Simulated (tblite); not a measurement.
Geometry relaxation, with input and output: C$_{7}$H$_{10}$Si (part 1 of 2)

The run: geometry relaxation of C$_{7}$H$_{10}$Si. Method and program: GFN2-xTB geometry optimisation, gas phase (tblite 0.8.0).

It belongs to a series of runs on one base structure; here: H on C replaced by isopropenyl.

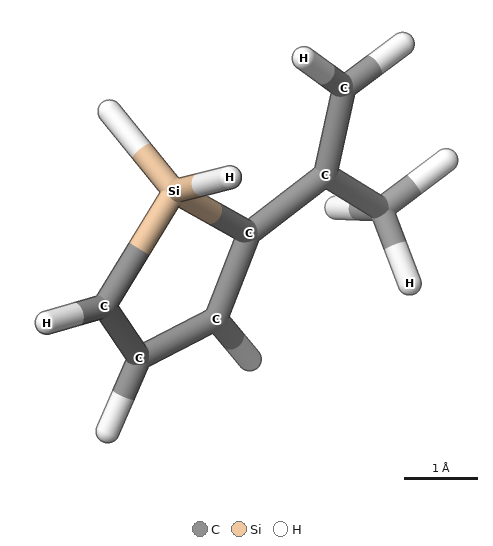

Fig. 1: The starting structure (stick view, seen at a tilt). Bond lengths as drawn: C–C 1.30 to 1.47 Å, C–H 1.06 to 1.13 Å, C–Si 1.85 to 1.88 Å and H–Si 1.43 to 1.46 Å.

### Results in brief

| quantity | value |
| --- | --- |
| outcome | converged |
| total energy | −591.3052 eV |
| hardware | 1 CPU thread, shared host |
| wall time | 1.6 s |
| peak memory | 0.18 GiB |

### Input file
```
{"job": {"kind": "relax", "xc": "GFN2-xTB", "basis": "xTB"}, "charge": 0, "multiplicity": 1}
C     -1.836200     0.196500     1.000300
C     -1.312100    -0.058800    -0.190100
C     -2.203500    -0.421100    -1.294900
C      0.116300     0.002200    -0.377400
C      0.863200    -0.222500    -1.419900
C      2.256400    -0.083600    -1.298900
C      2.745800     0.257000    -0.126500
Si     1.297900     0.440200     1.013100
H     -1.211300     0.462700     1.859400
H     -2.926800     0.148100     1.124400
H     -3.275400    -0.209800    -1.003900
H     -2.115900    -1.495400    -1.523000
H     -1.985200     0.182500    -2.198700
H      0.376600    -0.505100    -2.393100
H      2.964400    -0.239600    -2.145400
H      3.758900     0.401600     0.165200
H      1.359700    -0.616600     2.021500
H      1.118200     1.768100     1.511600
```

The first line tells a small driver script what to run in tblite; the rest is the geometry in Å.

Command:
```bash
OMP_NUM_THREADS=1 python <driver script> task.json out
```

### The program's output
```
step      E/eV     max force
  0    -590.86812    4.034
  1    -591.09815    2.016
  2    -591.17133    0.471
  3    -591.19293    0.382
  4    -591.22155    0.373
  5    -591.23469    0.281
  6    -591.24331    0.208
  7    -591.24958    0.243
  8    -591.25579    0.244
  9    -591.26189    0.172
 10    -591.26638    0.170
 11    -591.26944    0.165
 12    -591.27194    0.157
 13    -591.27469    0.142
 14    -591.27779    0.143
 15    -591.28068    0.157
 16    -591.28313    0.138
 17    -591.28537    0.101
 18    -591.28760    0.145
 19    -591.28971    0.140
 20    -591.29148    0.131
 21    -591.29292    0.099
 22    -591.29419    0.098
 23    -591.29542    0.094
 24    -591.29655    0.106
 25    -591.29747    0.099
 26    -591.29817    0.063
 27    -591.29879    0.071
 28    -591.29940    0.059
 29    -591.29997    0.064
 30    -591.30042    0.047
 31    -591.30072    0.043
 32    -591.30092    0.037
 33    -591.30109    0.028
 34    -591.30122    0.028
 35    -591.30133    0.026
 36    -591.30145    0.030
 37    -591.30164    0.036
 38    -591.30189    0.046
 39    -591.30216    0.036
 40    -591.30236    0.033
 41    -591.30250    0.034
 42    -591.30266    0.040
 43    -591.30289    0.041
 44    -591.30311    0.039
 45    -591.30327    0.032
 46    -591.30337    0.034
 47    -591.30348    0.032
 48    -591.30364    0.043
 49    -591.30385    0.046
 50    -591.30407    0.040
 51    -591.30426    0.039
 52    -591.30446    0.038
 53    -591.30466    0.038
 54    -591.30482    0.027
 55    -591.30490    0.020
 56    -591.30495    0.017
 57    -591.30500    0.018
 58    -591.30504    0.016
 59    -591.30507    0.014
 60    -591.30509    0.011
 61    -591.30511    0.012
 62    -591.30513    0.011
 63    -591.30514    0.011
 64    -591.30515    0.009
```

### Trajectory as extended XYZ (Å, eV, eV/Å), 27 of the 65 frames kept, from step=0 to step=64
```
18
Properties=species:S:1:pos:R:3:forces:R:3 step=0 energy=-590.86812
C    -1.8362    0.1965    1.0003   -0.4930   0.2370   0.8820
C    -1.3121   -0.0588   -0.1901    0.4980   0.0980   0.2630
C    -2.2035   -0.4211   -1.2949   -1.5060   0.0370  -1.0510
C     0.1163    0.0022   -0.3774   -1.1910   0.5690   2.6200
C     0.8632   -0.2225   -1.4199   -1.0410  -0.9890  -3.7700
C     2.2564   -0.0836   -1.2989    2.3160  -0.3230  -2.0240
C     2.7458    0.2570   -0.1265    0.0600   0.4420   1.4280
Si    1.2979    0.4402    1.0131   -0.0500  -0.4000   0.8660
H    -1.2113    0.4627    1.8594   -0.5200  -0.1600  -0.3970
H    -2.9268    0.1481    1.1244    0.7080   0.0950   0.2130
H    -3.2754   -0.2098   -1.0039    1.0530  -0.3150  -0.3950
H    -2.1159   -1.4954   -1.5230   -0.0200   0.4260  -0.1190
H    -1.9852    0.1825   -2.1987   -0.0820  -0.4860   0.3760
H     0.3766   -0.5051   -2.3931    0.7810   0.1920   0.6620
H     2.9644   -0.2396   -2.1454   -0.8530  -0.0320   0.3090
H     3.7589    0.4016    0.1652    0.4720  -0.0330  -0.3340
H     1.3597   -0.6166    2.0215   -0.0680   0.0220   0.1590
H     1.1182    1.7681    1.5116   -0.0630   0.6200   0.3110
18
Properties=species:S:1:pos:R:3:forces:R:3 step=2 energy=-591.17133
C    -1.8450    0.2002    1.0131   -0.0610   0.0330   0.0260
C    -1.3134   -0.0566   -0.1813   -0.0970   0.0050  -0.0290
C    -2.2280   -0.4205   -1.3127    0.1160  -0.0020   0.0400
C     0.1132    0.0078   -0.3512    0.0550  -0.0690  -0.0950
C     0.8449   -0.2325   -1.4599    0.1020   0.0890   0.0980
C     2.2891   -0.0865   -1.3220   -0.1780   0.0160   0.0360
C     2.7419    0.2621   -0.1118    0.1150   0.0330  -0.0410
Si    1.2969    0.4334    1.0339    0.0050   0.0500   0.4680
H    -1.2225    0.4597    1.8532   -0.2240  -0.0220   0.0550
H    -2.9138    0.1505    1.1309    0.0180   0.0730   0.3030
H    -3.2557   -0.2164   -1.0125    0.0470  -0.1090  -0.1850
H    -2.1170   -1.4860   -1.5268   -0.0560   0.1500  -0.1810
H    -1.9873    0.1723   -2.1928   -0.0400  -0.1480  -0.0840
H     0.3873   -0.5049   -2.3926    0.1250  -0.0890  -0.3220
H     2.9540   -0.2423   -2.1486    0.0080  -0.1320  -0.4120
H     3.7718    0.4012    0.1580    0.1400  -0.0360  -0.2660
H     1.3580   -0.6176    2.0276   -0.0530  -0.1540   0.3620
H     1.1169    1.7823    1.5193   -0.0230   0.3130   0.2290
18
Properties=species:S:1:pos:R:3:forces:R:3 step=5 energy=-591.23469
C    -1.8530    0.2035    1.0151    0.0320  -0.0230  -0.0980
C    -1.3178   -0.0551   -0.1802    0.1370   0.0250   0.1100
C    -2.2216   -0.4191   -1.3149    0.0120  -0.0080  -0.0830
C     0.1195    0.0038   -0.3489   -0.1080   0.0550   0.2350
C     0.8453   -0.2275   -1.4624    0.0110  -0.0670  -0.1970
C     2.2893   -0.0853   -1.3273    0.0590   0.0080  -0.0560
C     2.7452    0.2654   -0.1140   -0.0020  -0.0150  -0.0460
Si    1.3006    0.4379    1.0739    0.0990   0.0130  -0.2020
H    -1.2457    0.4581    1.8618    0.0090   0.0260   0.1250
H    -2.9142    0.1589    1.1653   -0.1420   0.0290   0.1040
H    -3.2516   -0.2286   -1.0333   -0.1120  -0.0080  -0.0510
H    -2.1212   -1.4746   -1.5483    0.0600  -0.1260  -0.1000
H    -1.9900    0.1570   -2.2035    0.0620   0.0500  -0.1270
H     0.4073   -0.5116   -2.4190    0.1860   0.0780   0.1960
H     2.9432   -0.2549   -2.1825   -0.2360   0.0100   0.1370
H     3.7895    0.3970    0.1259   -0.0560  -0.0330  -0.1900
H     1.3514   -0.6326    2.0696   -0.0430   0.0970   0.1410
H     1.1149    1.8139    1.5461    0.0330  -0.1120   0.1010
18
Properties=species:S:1:pos:R:3:forces:R:3 step=7 energy=-591.24958
C    -1.8569    0.2047    1.0164    0.0130  -0.0170  -0.0220
C    -1.3136   -0.0545   -0.1781   -0.1640   0.0020   0.1190
C    -2.2181   -0.4194   -1.3200   -0.0220  -0.0390  -0.0880
C     0.1213    0.0042   -0.3419    0.0430   0.0090  -0.0460
C     0.8454   -0.2270   -1.4637    0.0040   0.0290   0.2040
C     2.2886   -0.0844   -1.3310   -0.1300   0.0160   0.1020
C     2.7469    0.2656   -0.1182   -0.0180  -0.0310  -0.0930
Si    1.3077    0.4398    1.0777    0.0650  -0.0480  -0.0560
H    -1.2542    0.4586    1.8709    0.0060   0.0020   0.0140
H    -2.9207    0.1637    1.1829    0.0090   0.0110  -0.0330
H    -3.2556   -0.2335   -1.0442    0.0570  -0.0110  -0.0560
H    -2.1189   -1.4771   -1.5617    0.0730  -0.0140  -0.0240
H    -1.9872    0.1544   -2.2144    0.0550   0.0310  -0.0040
H     0.4238   -0.5102   -2.4199    0.0120   0.0310   0.0570
H     2.9271   -0.2591   -2.1883   -0.0610   0.0030   0.0130
H     3.7928    0.3936    0.1031    0.0250  -0.0080  -0.1000
H     1.3465   -0.6306    2.0923   -0.0250   0.2400  -0.0300
H     1.1165    1.8176    1.5617    0.0580  -0.2060   0.0440
18
Properties=species:S:1:pos:R:3:forces:R:3 step=10 energy=-591.26638
C    -1.8630    0.2049    1.0222   -0.0370  -0.0090   0.0060
C    -1.3220   -0.0560   -0.1724   -0.0410  -0.0110  -0.0300
C    -2.2139   -0.4233   -1.3323    0.0630   0.0120   0.0580
C     0.1172    0.0068   -0.3318   -0.1150  -0.0120   0.0540
C     0.8412   -0.2255   -1.4485   -0.0840  -0.0050  -0.0270
C     2.2762   -0.0836   -1.3296    0.0090  -0.0100   0.0510
C     2.7510    0.2638   -0.1264    0.0370  -0.0060   0.0020
Si    1.3216    0.4363    1.0723   -0.0580  -0.0070   0.0600
H    -1.2611    0.4591    1.8799   -0.0030  -0.0170  -0.0710
H    -2.9265    0.1695    1.1939    0.0040  -0.0060  -0.0620
H    -3.2536   -0.2398   -1.0629    0.0580  -0.0320  -0.0710
H    -2.1057   -1.4817   -1.5776    0.0600   0.0710   0.0130
H    -1.9762    0.1566   -2.2242    0.0470  -0.0120   0.0910
H     0.4397   -0.5040   -2.4103   -0.1640  -0.0190  -0.0400
H     2.9014   -0.2622   -2.1904    0.0390  -0.0090  -0.1110
H     3.7992    0.3894    0.0677    0.1180   0.0180  -0.0020
H     1.3390   -0.5970    2.1110    0.0170   0.0550   0.0360
H     1.1267    1.7932    1.5828    0.0490  -0.0010   0.0450
18
Properties=species:S:1:pos:R:3:forces:R:3 step=12 energy=-591.27194
C    -1.8676    0.2041    1.0239   -0.0480   0.0000   0.0100
C    -1.3291   -0.0569   -0.1701    0.1000   0.0020  -0.0160
C    -2.2088   -0.4242   -1.3341    0.0280   0.0150   0.0300
C     0.1102    0.0068   -0.3259   -0.0050  -0.0120   0.0440
C     0.8337   -0.2249   -1.4427   -0.0050  -0.0300  -0.1290
C     2.2717   -0.0848   -1.3286    0.0400  -0.0140  -0.0160
C     2.7556    0.2631   -0.1279   -0.0050  -0.0270  -0.0410
Si    1.3234    0.4343    1.0739   -0.0150   0.0240  -0.0550
H    -1.2640    0.4582    1.8787    0.0130  -0.0070  -0.0350
H    -2.9288    0.1713    1.1941   -0.0860  -0.0110  -0.0340
H    -3.2488   -0.2445   -1.0752   -0.0430  -0.0200  -0.0320
H    -2.0962   -1.4789   -1.5830    0.0710  -0.0100   0.0090
H    -1.9683    0.1567   -2.2219    0.0750   0.0370   0.0330
H     0.4346   -0.5028   -2.4091   -0.1470   0.0050   0.0540
H     2.8932   -0.2638   -2.1977   -0.0420   0.0150   0.0100
H     3.8091    0.3889    0.0535    0.0080   0.0090   0.0160
H     1.3373   -0.5802    2.1212    0.0260  -0.0630   0.1070
H     1.1341    1.7840    1.5944    0.0350   0.0870   0.0460
18
Properties=species:S:1:pos:R:3:forces:R:3 step=15 energy=-591.28068
C    -1.8798    0.2025    1.0245    0.0010   0.0100  -0.0070
C    -1.3312   -0.0575   -0.1647   -0.0050  -0.0050   0.0200
C    -2.1983   -0.4241   -1.3341   -0.0170  -0.0140  -0.0660
C     0.1061    0.0038   -0.3185    0.1230   0.0040  -0.0290
C     0.8227   -0.2263   -1.4430    0.0440  -0.0020   0.0670
C     2.2657   -0.0893   -1.3322   -0.0530   0.0130  -0.0200
C     2.7619    0.2584   -0.1343   -0.1030  -0.0310  -0.0610
Si    1.3257    0.4342    1.0737    0.1030   0.0050   0.0770
H    -1.2669    0.4558    1.8720   -0.0460   0.0070   0.0460
H    -2.9436    0.1720    1.1875   -0.0090  -0.0060  -0.0160
H    -3.2460   -0.2546   -1.0973    0.0000  -0.0160   0.0080
H    -2.0710   -1.4753   -1.5883    0.0520  -0.0340   0.0020
H    -1.9451    0.1634   -2.2128    0.0530   0.0580  -0.0240
H     0.4021   -0.5012   -2.4017   -0.0380   0.0100   0.0540
H     2.8774   -0.2640   -2.2084   -0.0130   0.0020   0.0020
H     3.8211    0.3892    0.0366   -0.1550  -0.0220   0.0050
H     1.3396   -0.5632    2.1481    0.0290  -0.0050  -0.0260
H     1.1510    1.7826    1.6163    0.0320   0.0240  -0.0320
18
Properties=species:S:1:pos:R:3:forces:R:3 step=17 energy=-591.28537
C    -1.8869    0.2023    1.0245    0.0270   0.0060  -0.0170
C    -1.3303   -0.0583   -0.1613   -0.0290  -0.0080  -0.0130
C    -2.1924   -0.4247   -1.3383    0.0530  -0.0020  -0.0180
C     0.1101    0.0028   -0.3134   -0.0340   0.0220   0.0750
C     0.8190   -0.2281   -1.4413   -0.0550   0.0050   0.0810
C     2.2593   -0.0913   -1.3374   -0.0400   0.0090  -0.0190
C     2.7585    0.2536   -0.1413   -0.0690   0.0000   0.0080
Si    1.3342    0.4349    1.0777    0.0210  -0.0010   0.0880
H    -1.2720    0.4550    1.8716   -0.0880   0.0070   0.0500
H    -2.9534    0.1719    1.1821    0.0720  -0.0010  -0.0170
H    -3.2449   -0.2616   -1.1095    0.0820  -0.0220  -0.0070
H    -2.0522   -1.4762   -1.5913    0.0190   0.0250  -0.0170
H    -1.9274    0.1718   -2.2092   -0.0050   0.0040  -0.0040
H     0.3803   -0.4991   -2.3918    0.0160  -0.0060   0.0060
H     2.8667   -0.2636   -2.2136    0.0420  -0.0120  -0.0710
H     3.8158    0.3877    0.0274   -0.0870  -0.0240   0.0020
H     1.3434   -0.5544    2.1622    0.0380   0.0020  -0.0640
H     1.1635    1.7838    1.6264    0.0370  -0.0030  -0.0650
18
Properties=species:S:1:pos:R:3:forces:R:3 step=20 energy=-591.29148
C    -1.8933    0.2030    1.0234   -0.0130   0.0010   0.0290
C    -1.3302   -0.0596   -0.1574    0.0290   0.0190   0.0260
C    -2.1773   -0.4253   -1.3454    0.0620   0.0130   0.0370
C     0.1110    0.0043   -0.2966   -0.0660   0.0010   0.0310
C     0.8070   -0.2298   -1.4311   -0.0370   0.0090  -0.0280
C     2.2468   -0.0932   -1.3471   -0.0030  -0.0120   0.0020
C     2.7457    0.2473   -0.1503    0.0320   0.0140   0.0140
Si    1.3450    0.4359    1.0900   -0.1050  -0.0030  -0.0780
H    -1.2905    0.4551    1.8787   -0.0410   0.0110   0.0390
H    -2.9586    0.1716    1.1737   -0.0200  -0.0030  -0.0120
H    -3.2327   -0.2736   -1.1261    0.0590  -0.0080  -0.0020
H    -2.0251   -1.4745   -1.5988    0.0220   0.0240  -0.0490
H    -1.9058    0.1828   -2.2064   -0.0250  -0.0240  -0.0110
H     0.3555   -0.4972   -2.3769    0.0210  -0.0120   0.0180
H     2.8554   -0.2643   -2.2270   -0.0510   0.0090   0.0240
H     3.7995    0.3826    0.0158    0.0600  -0.0090   0.0120
H     1.3541   -0.5458    2.1742    0.0450  -0.0590  -0.0010
H     1.1846    1.7870    1.6309    0.0300   0.0300  -0.0500
18
Properties=species:S:1:pos:R:3:forces:R:3 step=22 energy=-591.29419
C    -1.8968    0.2034    1.0248   -0.0430   0.0030   0.0420
C    -1.3296   -0.0587   -0.1534   -0.0110   0.0140   0.0440
C    -2.1660   -0.4247   -1.3460   -0.0120  -0.0030  -0.0070
C     0.1075    0.0049   -0.2881    0.0410  -0.0100  -0.0730
C     0.7988   -0.2294   -1.4262    0.0460   0.0090  -0.0220
C     2.2402   -0.0945   -1.3501   -0.0020   0.0060   0.0520
C     2.7415    0.2455   -0.1535    0.0270   0.0050   0.0040
Si    1.3423    0.4360    1.0915   -0.0040  -0.0100  -0.0340
H    -1.3025    0.4561    1.8851   -0.0070   0.0130   0.0390
H    -2.9614    0.1712    1.1685   -0.0820  -0.0040  -0.0020
H    -3.2219   -0.2795   -1.1331   -0.0100   0.0010   0.0210
H    -2.0115   -1.4713   -1.6056    0.0460  -0.0040  -0.0340
H    -1.8985    0.1857   -2.2057    0.0060   0.0040  -0.0160
H     0.3458   -0.4977   -2.3701   -0.0010  -0.0140   0.0030
H     2.8478   -0.2641   -2.2322   -0.0830   0.0080   0.0510
H     3.7962    0.3795    0.0124    0.0410  -0.0100   0.0030
H     1.3628   -0.5466    2.1775    0.0330  -0.0290  -0.0260
H     1.1964    1.7907    1.6277    0.0160   0.0200  -0.0440
18
Properties=species:S:1:pos:R:3:forces:R:3 step=25 energy=-591.29747
C    -1.9065    0.2041    1.0309   -0.0260  -0.0040  -0.0190
C    -1.3306   -0.0566   -0.1448   -0.0350  -0.0110  -0.0150
C    -2.1538   -0.4243   -1.3474   -0.0420  -0.0010  -0.0080
C     0.1053    0.0052   -0.2837    0.0010   0.0140   0.0170
C     0.7932   -0.2283   -1.4232   -0.0010  -0.0060   0.0230
C     2.2325   -0.0951   -1.3478    0.0110   0.0160   0.0210
C     2.7405    0.2442   -0.1546    0.0190  -0.0030   0.0270
Si    1.3408    0.4351    1.0907    0.0870   0.0080   0.0460
H    -1.3190    0.4588    1.8974   -0.0360  -0.0030  -0.0140
H    -2.9744    0.1702    1.1620   -0.0180  -0.0010   0.0100
H    -3.2108   -0.2870   -1.1392   -0.0500  -0.0160   0.0090
H    -1.9884   -1.4675   -1.6175    0.0340   0.0120   0.0170
H    -1.8886    0.1903   -2.2059    0.0120   0.0250   0.0310
H     0.3345   -0.5003   -2.3621    0.0170  -0.0110  -0.0330
H     2.8294   -0.2632   -2.2336    0.0120  -0.0100  -0.0230
H     3.7969    0.3743    0.0082    0.0110  -0.0080  -0.0050
H     1.3775   -0.5500    2.1768    0.0090   0.0080  -0.0480
H     1.2128    1.7965    1.6175   -0.0040  -0.0080  -0.0340
18
Properties=species:S:1:pos:R:3:forces:R:3 step=27 energy=-591.29879
C    -1.9126    0.2041    1.0324   -0.0120  -0.0050  -0.0310
C    -1.3331   -0.0564   -0.1421    0.0040  -0.0010  -0.0170
C    -2.1525   -0.4242   -1.3486   -0.0070   0.0100   0.0220
C     0.1049    0.0063   -0.2811   -0.0350   0.0130   0.0600
C     0.7917   -0.2283   -1.4211   -0.0270  -0.0040   0.0220
C     2.2307   -0.0942   -1.3453    0.0060  -0.0050  -0.0310
C     2.7419    0.2435   -0.1532    0.0270  -0.0120  -0.0140
Si    1.3463    0.4353    1.0926    0.0050   0.0140  -0.0160
H    -1.3282    0.4598    1.9015   -0.0420  -0.0100  -0.0360
H    -2.9817    0.1698    1.1606    0.0100  -0.0020   0.0030
H    -3.2106   -0.2911   -1.1406   -0.0260  -0.0310  -0.0150
H    -1.9769   -1.4654   -1.6214    0.0040   0.0190   0.0230
H    -1.8842    0.1940   -2.2042   -0.0130   0.0250   0.0430
H     0.3324   -0.5021   -2.3611    0.0420   0.0050   0.0120
H     2.8219   -0.2635   -2.2347    0.0370  -0.0050  -0.0110
H     3.7985    0.3716    0.0060    0.0280  -0.0030  -0.0010
H     1.3840   -0.5514    2.1731    0.0070  -0.0170  -0.0020
H     1.2187    1.7985    1.6107   -0.0070   0.0100  -0.0110
18
Properties=species:S:1:pos:R:3:forces:R:3 step=30 energy=-591.30042
C    -1.9228    0.2037    1.0311   -0.0100   0.0040   0.0120
C    -1.3367   -0.0557   -0.1394    0.0050   0.0130   0.0170
C    -2.1513   -0.4230   -1.3476    0.0090   0.0020   0.0050
C     0.1022    0.0087   -0.2730    0.0160  -0.0090  -0.0240
C     0.7878   -0.2282   -1.4145    0.0320   0.0090   0.0060
C     2.2284   -0.0940   -1.3453    0.0090  -0.0170  -0.0090
C     2.7464    0.2407   -0.1547    0.0000  -0.0060  -0.0280
Si    1.3533    0.4368    1.0933   -0.0310  -0.0050  -0.0260
H    -1.3451    0.4599    1.9028    0.0060   0.0030   0.0060
H    -2.9911    0.1687    1.1581   -0.0220  -0.0080  -0.0190
H    -3.2127   -0.3011   -1.1448    0.0130  -0.0290  -0.0140
H    -1.9612   -1.4601   -1.6235   -0.0180  -0.0020   0.0020
H    -1.8803    0.2027   -2.1961   -0.0350   0.0300   0.0100
H     0.3338   -0.5036   -2.3571    0.0130   0.0120   0.0440
H     2.8169   -0.2644   -2.2375    0.0110  -0.0010   0.0110
H     3.8040    0.3675    0.0030    0.0040  -0.0070  -0.0160
H     1.3939   -0.5556    2.1682    0.0030  -0.0030   0.0120
H     1.2258    1.8033    1.6005   -0.0050   0.0140   0.0110
18
Properties=species:S:1:pos:R:3:forces:R:3 step=32 energy=-591.30092
C    -1.9268    0.2038    1.0313   -0.0010   0.0050   0.0130
C    -1.3375   -0.0548   -0.1376   -0.0050   0.0030   0.0060
C    -2.1498   -0.4224   -1.3469    0.0000  -0.0020  -0.0080
C     0.1016    0.0090   -0.2709    0.0150  -0.0020  -0.0170
C     0.7879   -0.2277   -1.4117    0.0220   0.0020  -0.0030
C     2.2281   -0.0952   -1.3462    0.0190  -0.0060   0.0130
C     2.7480    0.2393   -0.1568   -0.0070   0.0060   0.0170
Si    1.3537    0.4371    1.0920    0.0090   0.0000   0.0180
H    -1.3506    0.4601    1.9035    0.0080   0.0070   0.0210
H    -2.9956    0.1678    1.1557   -0.0130  -0.0070  -0.0190
H    -3.2123   -0.3066   -1.1478    0.0060  -0.0180   0.0050
H    -1.9566   -1.4584   -1.6241   -0.0050  -0.0040  -0.0100
H    -1.8809    0.2078   -2.1924   -0.0290   0.0220  -0.0030
H     0.3341   -0.5033   -2.3528   -0.0150  -0.0010  -0.0030
H     2.8160   -0.2648   -2.2383    0.0100  -0.0090  -0.0100
H     3.8061    0.3657    0.0005   -0.0100  -0.0080  -0.0180
H     1.3974   -0.5564    2.1678    0.0000   0.0180  -0.0070
H     1.2283    1.8053    1.5984   -0.0040  -0.0080   0.0050
```

Hardware used: one thread of Intel Xeon at 2.5 GHz. The machine was shared with other jobs.
